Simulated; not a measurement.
## Ba on Cu(111): change of the work function

Wanted: Δφ(θ) for Ba/Cu(111), starting from the fcc site.

Program: an electronic-structure code. Level of theory: plane-wave DFT, RPBE, built-in PAW, in the first sound run; inputs show where later runs differ. Results are calculated unless marked as measured.

### 1. The starting structure

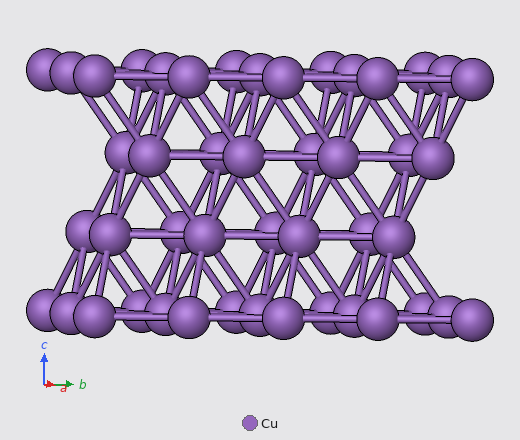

The starting structure, seen from the side, with the c axis up (copper purple). 2×4×1 cells are drawn. Some periodic images of atoms are drawn too.

The cell holds 4 atoms: 4 Cu. Cell: a = 2.553 Å, b = 2.553 Å, c = 24.253 Å, α = 90.0°, β = 90.0°, γ = 60.0°. Vacuum lies along c.

### 2. The clean slab

The bare slab comes first, as the zero from which every change is counted. The two lowest layers are held at bulk places and the upper ones relax. The dipole correction removes the false field that a one-sided slab makes across the periodic vacuum, so each face gets a flat vacuum level of its own.

input.yaml reads:

```yaml
crystal:
  lattice:
    - [2.5526554801, 0.0, 0.0]
    - [1.27632774, 2.2106644929, 0.0]
    - [0.0, 0.0, 24.2527034153]
  atoms:
    - { symbol: Cu, position: [0.0, 0.0, 0.3710926508] }
    - { symbol: Cu, position: [0.3333333333, 0.3333333333, 0.4570308836] }
    - { symbol: Cu, position: [0.6666666667, 0.6666666667, 0.5429691164] }
    - { symbol: Cu, position: [0.0, 0.0, 0.6289073492] }
kpoints:
  mp_grid: { grid: [13, 13, 1] }
hamiltonian:
  xc: rpbe
scf:
  occupations: { method: fermi_dirac, width: 0.1 }
  convergence: { dr2_threshold: 1.0e-08 }
efield:
  axis: 3
  dipole_correction: true
  ramp_position: 0.97
  ramp_width: 0.06
relax:
  f_tol: 0.02
  max_steps: 60
  constraints: [{ sites: [0, 1] }]
output:
  write_potential: true
  write_density: true
  volumetric_format: npy
```

The run is started by

```bash
> dft run input.yaml --threads 4 --pin off --max-ram 12288MiB --backend cpu --events-out ev --progress --plain --runs-dir out
```

Numbers of over 12 decimals in the logs are rounded to 6 here.

The program printed:

```text
Engine: dft, aarch64-unknown-linux-gnu
Pseudopotentials: kind: paw
Pseudopotential: Cu, paw, valence charge 19, recommended cutoff 420 eV (normal), Cu.paw
Functional definition: RPBE
  parameter kappa = 0.804
  parameter beta = 0.066725
  exchange = rpbe_x(kappa = kappa, mu = beta*pi^2/3)
  correlation = pbe_c(beta = beta)
Crystal: 4 atoms, lattice volume = 136.860 Å³
Basis set: ecut = 420 eV, 2739 PW (Γ), exchange–correlation on 36×36×360 points (8 copies of the dense FFT grid, shifted against one another)
Bands: 46, of which v1, the nominal top of the filled ones, is band 38 counted from 1 (37 counted from 0)
Symmetry: 6 space group operations
k-points: 21 of 169 (time reversal used)
Non-local potential: Cu, projectors of the file, l = 0: 3, l = 1: 2, l = 2: 3, l = 3: 1
PAW form: soft (Blöchl's): semilocal exchange-correlation on the pseudo side does not see the compensation charge
PAW frozen core: Cu, regenerated for the run's functional, and the local potential with it (the file was generated under x = pbe(κ = 0.804, μ = 0.219515), c = pbe(β = 0.066725))
PAW one-centre angular grid: Cu, 590 points (default); XC on 64 Gauss nodes
Initial density: superposition of atomic densities (neutral atoms: chi_scale 0, normalization atom), corrected by the library's trained network
Initial wavefunctions: pseudopotential atomic-orbital guess
Functional: x = rpbe, c = pbe(β = 0.066725)
SCF iter   1: F=—  HF=-26520.660581 eV  |F-HF|=—  |Δ(HF+E_count)|=         —  Δρ=5.97e-3  dr2=4.55e-2  ethr=1.77e-3  p=0.000 e·Å  D=5.28e-14 V/Å  ΔV_dip=-0.00 eV  dr2_dipole=6.00e-8  V_vac-E_F(+/−)=4.64/4.65 eV  ⟨swp⟩=8.5  Hψ=4230  notcnv=0  defer=18
efield: sawtooth ramp at fractional position 0.9700 (set: `efield.ramp_position`, or a place that a band, a saddle search or an elastic batch's reference lends), width 0.0600; the density the first Hamiltonian is built on has a dipole p = 0.000 e·Å; the dipole correction subtracts the counter field D = 5.28e-14 V/Å, which shifts the + side's vacuum level by -0.00 eV against the − side's; the planar-averaged density in the ramp window peaks in size at 4.1e-5 e/Å³
preconditioner: auto → LDOS  [metal: Δε(μ)=0.066 eV  Ē_g=8.405 eV  σ=0.100 eV  W_gap=0.16  n_scr=18 (ndim 8)  ℏωp=21.1 eV  f_vac=0.614  D(μ)=1.54/eV (n_scr^D=10)  β→1.0]
SCF iter   2: F=—  HF=-26520.723360 eV  |F-HF|=—  |Δ(HF+E_count)|=   6.28e-2  Δρ=1.88e-2  dr2=2.65e-1  ethr=5.99e-5  p=-0.000 e·Å  D=-2.43e-5 V/Å  ΔV_dip=0.00 eV  dr2_dipole=5.31e-8  V_vac-E_F(+/−)=4.58/4.58 eV  ⟨swp⟩=3.0  Hψ=2407  notcnv=0  defer=32
SCF iter   3: F=—  HF=-26520.659568 eV  |F-HF|=—  |Δ(HF+E_count)|=   6.38e-2  Δρ=1.57e-3  dr2=2.09e-3  ethr=5.99e-5  p=-0.000 e·Å  D=-1.06e-5 V/Å  ΔV_dip=0.00 eV  dr2_dipole=4.95e-8  V_vac-E_F(+/−)=4.66/4.66 eV  ⟨swp⟩=2.3  Hψ=1874  notcnv=0  defer=32
SCF iter   4: F=—  HF=-26520.659084 eV  |F-HF|=—  |Δ(HF+E_count)|=   4.85e-4  Δρ=7.93e-4  dr2=7.03e-4  ethr=2.75e-6  p=0.000 e·Å  D=1.15e-6 V/Å  ΔV_dip=-0.00 eV  dr2_dipole=1.05e-12  V_vac-E_F(+/−)=4.64/4.64 eV  ⟨swp⟩=3.4  Hψ=2226  notcnv=0  defer=32
SCF iter   5: F=—  HF=-26520.659007 eV  |F-HF|=—  |Δ(HF+E_count)|=   7.69e-5  Δρ=4.37e-4  dr2=2.06e-4  ethr=9.25e-7  p=-0.000 e·Å  D=-6.03e-7 V/Å  ΔV_dip=0.00 eV  dr2_dipole=1.81e-11  V_vac-E_F(+/−)=4.65/4.65 eV  ⟨swp⟩=2.0  Hψ=1376  notcnv=0  defer=32
SCF iter   6: F=—  HF=-26520.658992 eV  |F-HF|=—  |Δ(HF+E_count)|=   1.45e-5  Δρ=7.52e-5  dr2=6.89e-6  ethr=2.71e-7  p=-0.000 e·Å  D=-2.71e-7 V/Å  ΔV_dip=0.00 eV  dr2_dipole=1.26e-11  V_vac-E_F(+/−)=4.65/4.65 eV  ⟨swp⟩=2.0  Hψ=1234  notcnv=0  defer=32
SCF iter   7: F=—  HF=-26520.658978 eV  |F-HF|=—  |Δ(HF+E_count)|=   1.45e-5  Δρ=1.67e-5  dr2=1.37e-7  ethr=9.06e-9  p=-0.000 e·Å  D=-1.53e-7 V/Å  ΔV_dip=0.00 eV  dr2_dipole=1.12e-11  V_vac-E_F(+/−)=4.65/4.65 eV  ⟨swp⟩=2.0  Hψ=1419  notcnv=0  defer=29
SCF iter   8: F=-26520.658980 eV  HF=-26520.658980 eV  |F-HF|=3.71e-7  |Δ(HF+E_count)|=   2.34e-6  Δρ=3.68e-6  dr2=9.33e-9  ethr=1.32e-11  p=-0.000 e·Å  D=-5.17e-8 V/Å  ΔV_dip=0.00 eV  dr2_dipole=4.35e-12  V_vac-E_F(+/−)=4.65/4.65 eV  ⟨swp⟩=8.3  Hψ=7436  notcnv=0
SCF 1 converged in 8 iterations: F = -26520.658980 eV  dr2 = 9.33e-9
  greatest PAW one-centre occupation: 1.000 electrons in one spin orbital (limit 2), on the Cu atom at site 3 (counted from 0), in its partial waves of l = 0
relax step   1: F+E_penalty+E_count = -26520.65898031 eV  Δ(F+E_penalty+E_count) = +0.000e0 eV  max|allowed force component| = 1.722e-1 eV/Å  Δτ_max = 0.0000 Å  (8 SCF iters, accepted)
Initial density: handed on by an earlier stage of this run
Initial wavefunctions: those handed on with the density
iter 1 solved again at ethr=7.25e-6 eV; its pass at ethr=3.10e-3 eV (dr2=5.51e-3 eV) is discarded
SCF iter   1: F=—  HF=-26520.667658 eV  |F-HF|=—  |Δ(HF+E_count)|=         —  Δρ=2.84e-3  dr2=5.54e-3  ethr=7.25e-6  p=0.000 e·Å  D=1.76e-6 V/Å  ΔV_dip=-0.00 eV  dr2_dipole=6.94e-5  V_vac-E_F(+/−)=4.65/4.65 eV  ⟨swp⟩=2.6  Hψ=3373  notcnv=0  defer=32
efield: sawtooth ramp at fractional position 0.9700 (set: `efield.ramp_position`, or a place that a band, a saddle search or an elastic batch's reference lends), width 0.0600; the density the first Hamiltonian is built on has a dipole p = 0.000 e·Å; the dipole correction subtracts the counter field D = 1.76e-6 V/Å, which shifts the + side's vacuum level by -0.00 eV against the − side's; the planar-averaged density in the ramp window peaks in size at 2.5e-5 e/Å³
preconditioner: auto → LDOS  [metal: Δε(μ)=0.209 eV  Ē_g=8.442 eV  σ=0.100 eV  W_gap=0.39  n_scr=18 (ndim 8)  ℏωp=21.1 eV  f_vac=0.613  D(μ)=1.60/eV (n_scr^D=10)  β→1.0]
SCF iter   2: F=—  HF=-26520.665790 eV  |F-HF|=—  |Δ(HF+E_count)|=   1.87e-3  Δρ=1.45e-3  dr2=3.76e-3  ethr=7.25e-6  p=0.001 e·Å  D=1.08e-3 V/Å  ΔV_dip=-0.03 eV  dr2_dipole=6.71e-4  V_vac-E_F(+/−)=4.62/4.65 eV  ⟨swp⟩=2.0  Hψ=1694  notcnv=0  defer=32
SCF iter   3: F=—  HF=-26520.665609 eV  |F-HF|=—  |Δ(HF+E_count)|=   1.81e-4  Δρ=1.83e-3  dr2=2.99e-3  ethr=4.94e-6  p=-0.000 e·Å  D=-6.43e-4 V/Å  ΔV_dip=0.02 eV  dr2_dipole=1.16e-4  V_vac-E_F(+/−)=4.67/4.65 eV  ⟨swp⟩=2.0  Hψ=1755  notcnv=0  defer=32
SCF iter   4: F=—  HF=-26520.665107 eV  |F-HF|=—  |Δ(HF+E_count)|=   5.02e-4  Δρ=3.04e-4  dr2=1.43e-4  ethr=3.93e-6  p=-0.000 e·Å  D=-4.24e-4 V/Å  ΔV_dip=0.01 eV  dr2_dipole=1.94e-5  V_vac-E_F(+/−)=4.66/4.65 eV  ⟨swp⟩=2.0  Hψ=1236  notcnv=0  defer=32
SCF iter   5: F=—  HF=-26520.665122 eV  |F-HF|=—  |Δ(HF+E_count)|=   1.49e-5  Δρ=2.49e-4  dr2=6.57e-5  ethr=1.88e-7  p=-0.000 e·Å  D=-3.10e-4 V/Å  ΔV_dip=0.01 eV  dr2_dipole=7.58e-6  V_vac-E_F(+/−)=4.66/4.65 eV  ⟨swp⟩=2.0  Hψ=1382  notcnv=0  defer=32
SCF iter   6: F=—  HF=-26520.665106 eV  |F-HF|=—  |Δ(HF+E_count)|=   1.58e-5  Δρ=5.80e-5  dr2=6.75e-6  ethr=8.64e-8  p=-0.000 e·Å  D=-3.57e-4 V/Å  ΔV_dip=0.01 eV  dr2_dipole=1.66e-6  V_vac-E_F(+/−)=4.66/4.65 eV  ⟨swp⟩=2.0  Hψ=1368  notcnv=0  defer=32
SCF iter   7: F=—  HF=-26520.665098 eV  |F-HF|=—  |Δ(HF+E_count)|=   8.37e-6  Δρ=1.53e-5  dr2=3.66e-7  ethr=8.88e-9  p=-0.000 e·Å  D=-3.65e-4 V/Å  ΔV_dip=0.01 eV  dr2_dipole=7.83e-8  V_vac-E_F(+/−)=4.66/4.65 eV  ⟨swp⟩=2.1  Hψ=1407  notcnv=0  defer=32
SCF iter   8: F=—  HF=-26520.665099 eV  |F-HF|=—  |Δ(HF+E_count)|=   7.37e-7  Δρ=8.37e-6  dr2=9.22e-8  ethr=4.82e-10  p=-0.000 e·Å  D=-3.61e-4 V/Å  ΔV_dip=0.01 eV  dr2_dipole=1.28e-8  V_vac-E_F(+/−)=4.66/4.65 eV  ⟨swp⟩=2.0  Hψ=1399  notcnv=0  defer=32
SCF iter   9: F=-26520.665099 eV  HF=-26520.665099 eV  |F-HF|=7.96e-8  |Δ(HF+E_count)|=   2.04e-7  Δρ=2.06e-6  dr2=4.59e-9  ethr=1.32e-11  p=-0.000 e·Å  D=-3.59e-4 V/Å  ΔV_dip=0.01 eV  dr2_dipole=2.42e-10  V_vac-E_F(+/−)=4.66/4.65 eV  ⟨swp⟩=8.1  Hψ=6978  notcnv=0
SCF 2 converged in 9 iterations: F = -26520.665099 eV  dr2 = 4.59e-9
relax step   2: F+E_penalty+E_count = -26520.66509894 eV  Δ(F+E_penalty+E_count) = -6.119e-3 eV  max|allowed force component| = 1.005e-1 eV/Å  Δτ_max = 0.0395 Å  (9 SCF iters, accepted)
SCF iter   1: F=—  HF=-26520.672778 eV  |F-HF|=—  |Δ(HF+E_count)|=         —  Δρ=3.80e-3  dr2=9.48e-3  ethr=1.32e-4  p=-0.000 e·Å  D=-3.59e-4 V/Å  ΔV_dip=0.01 eV  dr2_dipole=8.19e-5  V_vac-E_F(+/−)=4.66/4.65 eV  ⟨swp⟩=4.7  Hψ=2397  notcnv=0  defer=32
efield: sawtooth ramp at fractional position 0.9700 (set: `efield.ramp_position`, or a place that a band, a saddle search or an elastic batch's reference lends), width 0.0600; the density the first Hamiltonian is built on has a dipole p = -0.000 e·Å; the dipole correction subtracts the counter field D = -3.59e-4 V/Å, which shifts the + side's vacuum level by +0.01 eV against the − side's; the planar-averaged density in the ramp window peaks in size at 1.7e-5 e/Å³
preconditioner: auto → LDOS  [metal: Δε(μ)=0.233 eV  Ē_g=8.408 eV  σ=0.100 eV  W_gap=0.42  n_scr=18 (ndim 8)  ℏωp=21.1 eV  f_vac=0.609  D(μ)=1.61/eV (n_scr^D=10)  β→1.0]
SCF iter   2: F=—  HF=-26520.669810 eV  |F-HF|=—  |Δ(HF+E_count)|=   2.97e-3  Δρ=2.38e-3  dr2=1.03e-2  ethr=1.25e-5  p=0.001 e·Å  D=1.93e-3 V/Å  ΔV_dip=-0.05 eV  dr2_dipole=2.49e-3  V_vac-E_F(+/−)=4.61/4.66 eV  ⟨swp⟩=2.1  Hψ=1934  notcnv=0  defer=32
SCF iter   3: F=—  HF=-26520.669895 eV  |F-HF|=—  |Δ(HF+E_count)|=   8.54e-5  Δρ=3.29e-3  dr2=9.79e-3  ethr=1.25e-5  p=-0.001 e·Å  D=-1.03e-3 V/Å  ΔV_dip=0.02 eV  dr2_dipole=5.50e-4  V_vac-E_F(+/−)=4.68/4.66 eV  ⟨swp⟩=2.0  Hψ=1771  notcnv=0  defer=32
SCF iter   4: F=—  HF=-26520.668196 eV  |F-HF|=—  |Δ(HF+E_count)|=   1.70e-3  Δρ=3.04e-4  dr2=4.86e-4  ethr=1.25e-5  p=-0.000 e·Å  D=-5.65e-4 V/Å  ΔV_dip=0.01 eV  dr2_dipole=1.71e-4  V_vac-E_F(+/−)=4.67/4.65 eV  ⟨swp⟩=2.0  Hψ=1387  notcnv=0  defer=32
SCF iter   5: F=—  HF=-26520.668241 eV  |F-HF|=—  |Δ(HF+E_count)|=   4.49e-5  Δρ=4.60e-4  dr2=2.30e-4  ethr=6.40e-7  p=-0.001 e·Å  D=-6.66e-4 V/Å  ΔV_dip=0.02 eV  dr2_dipole=2.98e-5  V_vac-E_F(+/−)=4.67/4.65 eV  ⟨swp⟩=2.0  Hψ=1391  notcnv=0  defer=32
SCF iter   6: F=—  HF=-26520.668197 eV  |F-HF|=—  |Δ(HF+E_count)|=   4.31e-5  Δρ=1.50e-4  dr2=2.80e-5  ethr=3.02e-7  p=-0.001 e·Å  D=-8.71e-4 V/Å  ΔV_dip=0.02 eV  dr2_dipole=3.74e-6  V_vac-E_F(+/−)=4.67/4.65 eV  ⟨swp⟩=2.0  Hψ=1348  notcnv=0  defer=32
SCF iter   7: F=—  HF=-26520.668198 eV  |F-HF|=—  |Δ(HF+E_count)|=   4.81e-7  Δρ=2.32e-5  dr2=4.39e-7  ethr=3.68e-8  p=-0.001 e·Å  D=-8.89e-4 V/Å  ΔV_dip=0.02 eV  dr2_dipole=1.15e-8  V_vac-E_F(+/−)=4.67/4.65 eV  ⟨swp⟩=2.0  Hψ=1325  notcnv=0  defer=32
SCF iter   8: F=—  HF=-26520.668192 eV  |F-HF|=—  |Δ(HF+E_count)|=   6.14e-6  Δρ=1.41e-5  dr2=2.05e-7  ethr=5.78e-10  p=-0.001 e·Å  D=-8.77e-4 V/Å  ΔV_dip=0.02 eV  dr2_dipole=1.45e-8  V_vac-E_F(+/−)=4.67/4.65 eV  ⟨swp⟩=2.6  Hψ=1850  notcnv=0  defer=32
SCF iter   9: F=—  HF=-26520.668193 eV  |F-HF|=—  |Δ(HF+E_count)|=   9.32e-7  Δρ=4.44e-6  dr2=1.64e-8  ethr=2.70e-10  p=-0.001 e·Å  D=-8.72e-4 V/Å  ΔV_dip=0.02 eV  dr2_dipole=3.17e-10  V_vac-E_F(+/−)=4.67/4.65 eV  ⟨swp⟩=2.1  Hψ=1396  notcnv=0  defer=32
SCF iter  10: F=-26520.668193 eV  HF=-26520.668193 eV  |F-HF|=3.37e-8  |Δ(HF+E_count)|=   3.55e-7  Δρ=2.63e-6  dr2=7.30e-9  ethr=1.32e-11  p=-0.001 e·Å  D=-8.69e-4 V/Å  ΔV_dip=0.02 eV  dr2_dipole=1.90e-10  V_vac-E_F(+/−)=4.67/4.65 eV  ⟨swp⟩=9.5  Hψ=6600  notcnv=0
SCF 3 converged in 10 iterations: F = -26520.668193 eV  dr2 = 7.30e-9
relax step   3: F+E_penalty+E_count = -26520.66819313 eV  Δ(F+E_penalty+E_count) = -3.094e-3 eV  max|allowed force component| = 5.307e-3 eV/Å  Δτ_max = 0.0538 Å  (10 SCF iters, accepted)
NSCF: frozen V_eff on 21 k-points
the band table was solved once a step of the walk had ended and its energy, with any forces and stress, was formed, with the checks that follow a solve (5193 applications of the Hamiltonian). They found nothing against the state; the energy, forces and stress were not computed again (output.eigenvalues in the input reference)
WARN: The input density's exchange-correlation potential varies sharply where the density is thin. Do not read a vacuum level from v_tot or v_xc, or from such a field of the output density. On a cell that repeats whose density bears no net charge and no dipole along the vacuum's axis use v_es (v_loc + v_h of the components); under efield.dipole_correction with no amplitude use v_es + v_field, which holds any external [...]
SCF converged after 10 iterations
Free energy (F): -26520.668193 eV
Harris-Foulkes:  -26520.668193 eV  (|F-HF|=3.37e-8)
Internal energy: -26520.616235 eV  (E = F + TS)
E sigma→0 (E₀):  -26520.642214 eV
Entropy (-TS):   -0.051958 eV (-12.989 meV/atom)
Fermi energy:    2.827075 eV
Dipole field:    D = -0.000846 V/Å  (p = -0.000640 e·Å, saw-weighted, corrected)
Work function:   Φ+ = 4.6691 eV   Φ− = 4.6486 eV
Levels:          The Fermi level and band energies are counted from a zero that moves with the ramp; work functions are not
--- Per-component energies (eV) ---
  E_band       = -2483.728732
  E_kinetic    = 1197.319551
  E_local      = -179143.606834  (includes V_loc(G=0)·N_el)
  E_nonlocal   = 1563.258334
  E_hartree    = 88086.424858
  E_xc         = -355.893483
  E_vxc        = -458.233279  (∫ρ·V_xc dr)
  E_paw        = -6678.089895  (= ΣΔE_a)
  E_vpaw       = -1815.336344  (= ΣTr[D̂ρ^β])
  E_aug_tail   = 0.001203  (compensation charges beyond the density's cutoff)
  E_efield     = 0.000000  (sawtooth field / dipole correction)
  E_vefield    = 0.002313  (∫n·V_field dr)
  E_ewald      = 68810.139075
  E_core_change = -0.169045  (= ΣΔE_core)
  E_smearing   = -0.051958  (= −TS)
  E_closure    = -0.000000  (closes the sum)
  Σ components = -26520.668193   (vs F -26520.668193, Δ=0.00e0)
--- Forces (eV/Å), atoms counted from 1 ---
  atom   1  Cu    -0.00000000     0.00000000    -0.16121045
  atom   2  Cu     0.00000000    -0.00000000     0.15601457
  atom   3  Cu    -0.00000000     0.00000000    -0.00008049
  atom   4  Cu    -0.00000000    -0.00000000     0.00530652
  max |Σ_I F_I| component: 3.02e-5 eV/Å
--- Band table (eV; the first three rows and the last of 21) ---
  k-point 0: bands = [... 34 lower, 0.8785, 1.1880, 1.1880, 1.2893, 1.2893, 1.6456, 2.5772, 6.8683, ... 4 higher]
  k-point 1: bands = [... 34 lower, 0.8876, 0.9829, 1.1041, 1.1845, 1.2903, 2.0228, 3.0519, 7.0219, ... 4 higher]
  k-point 2: bands = [... 34 lower, 0.8169, 0.8778, 1.1743, 1.2925, 1.3021, 2.6594, 4.0445, 7.4828, ... 4 higher]
  k-point 20: bands = [... 34 lower, 1.2100, 1.2561, 5.1247, 6.0149, 7.0767, 7.4492, 7.5929, 8.4894, ... 4 higher]
--- Relaxed structure (3 steps of the walk, 3 accepted, 0 SCFs on fresh bases) ---
  F+E_penalty+E_count = -26520.66819313 eV   max|allowed force component| = 5.307e-3 eV/Å
  atoms:
    - { symbol: Cu, position: [0.0, 0.0, 0.3710926508] }
    - { symbol: Cu, position: [0.333333, 0.333333, 0.4570308836] }
    - { symbol: Cu, position: [0.666667, 0.666667, 0.545055] }
    - { symbol: Cu, position: [4.0559899618606245e-18, 0, 0.632753] }
```

Elapsed: 12 s, on 4 threads of Arm Neoverse V2, shared host; peak memory 0.46 GiB; 45 s of CPU time.

The steps of the relaxation:

| step | energy less that of the first step (eV) | largest force component (eV/Å) |
| --- | --- | --- |
| 1 | 0.0000 | 0.1722 |
| 2 | -0.0061 | 0.1005 |
| 3 | -0.0092 | 0.0053 |

The run keeps the 6 symmetry operations that it works with, so distortions that break them were not tested.

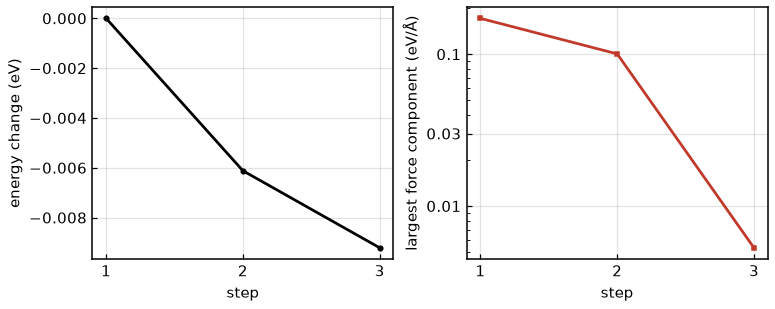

Energy and largest force along the relaxation.

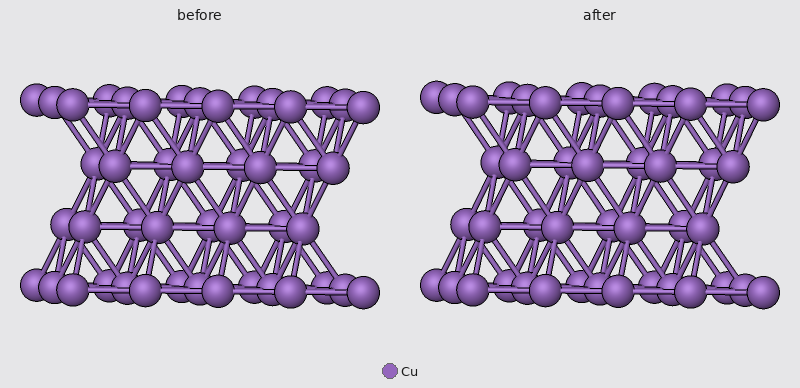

The structure before and after the relaxation, drawn at the same scale.

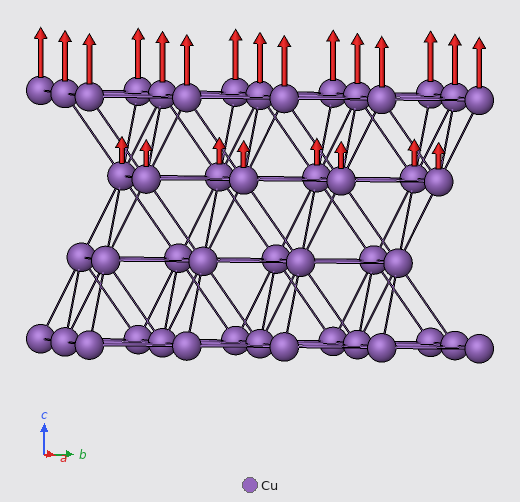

Displacements in the relaxation, exaggerated; the longest in the cell stands for 0.09 Å. 2×4×1 cells are drawn. Some periodic images of atoms are drawn too.

The atoms that moved most (Å):

| atom | dx | dy | dz | length |
| --- | --- | --- | --- | --- |
| Cu4 | 0.000 | 0.000 | 0.093 | 0.093 |
| Cu3 | 0.000 | 0.000 | 0.051 | 0.051 |

The relaxed structure:

```xyz
4
Lattice="2.5527 0.0000 0.0000 1.2763 2.2107 0.0000 0.0000 0.0000 24.2527" Properties=species:S:1:pos:R:3
Cu    0.0000    0.0000    9.0000
Cu    1.2763    0.7369   11.0842
Cu    2.5527    1.4738   13.2191
Cu    0.0000    0.0000   15.3460
```

This step gave:

- energy at zero smearing: -26520.6422 eV
- work function, upper face: 4.669 eV
- work function, lower face: 4.649 eV
- dipole along the normal: -6.40e-4 e·Å
- step between the vacuum levels: 0.02053 eV

Running mean over 2.084 Å of the planar mean; the ramp of the sawtooth is left out. The electron's electrostatic potential energy less the Fermi level by z:

| z (Å) | electron's electrostatic potential energy less the Fermi level (eV) |
| --- | --- |
| 4 | 4.65 |
| 6 | 4.59 |
| 8 | -2.82 |
| 10 | -8.82 |
| 12 | -8.43 |
| 14 | -8.47 |
| 16 | -6.05 |
| 18 | 4.54 |
| 20 | 4.67 |

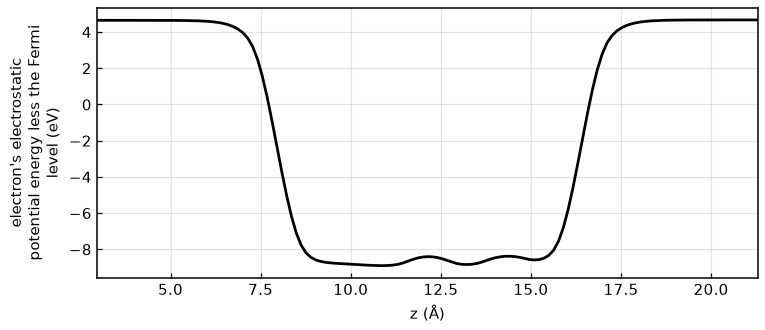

Electron's electrostatic potential energy less the Fermi level, plotted against z.

The relaxation took 3 steps and lowered the energy by 0.0092 eV; the largest force on the free atoms ends at 0.0053 eV/Å.

The work function of the upper face is 4.67 eV.

(Part 1 of 6 ends here.)

[Logs are printed without paths, hosts, clocks, repeated set-up lines and the standing remarks that a program may print on its own settings, such as how far it seeks lower states.]

[Hosts, paths, dates, database ids (printed as entryN), source tags and the programs' standing remarks are cut or masked in the printed files.]

[Maps of the electrostatic potential energy from the program leave out the sawtooth potential of an applied field or a dipole correction, so their vacuum need not be flat; planar profiles and work functions include it.]
